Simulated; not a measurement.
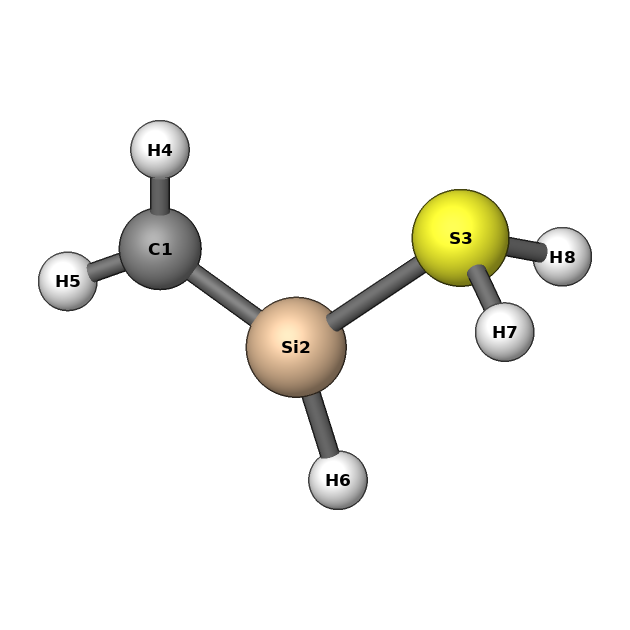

The questions are on Mulliken charges. Charge +1, singlet. The geometry was computed by an optimisation with PBE0-D4/def2-TZVP. No frequency run is at hand to confirm it as a minimum. Properties computed with RKS PBE0-D4/def2-TZVP.

List the Mulliken charges.

```tsv
atom	value (e)
C1	−0.36
Si2	0.27
S3	0.03
H4	0.20
H5	0.21
H6	0.12
H7	0.26
H8	0.27
```

Mulliken values depend strongly on the basis set and can even reverse the polarity of a bond.

Timing: the PBE0-D4/def2-TZVP run behind this (8 atoms in its input) took 20 s of wall time on 2 threads of Arm Neoverse V1. The host was shared with other jobs. The program was a development build.
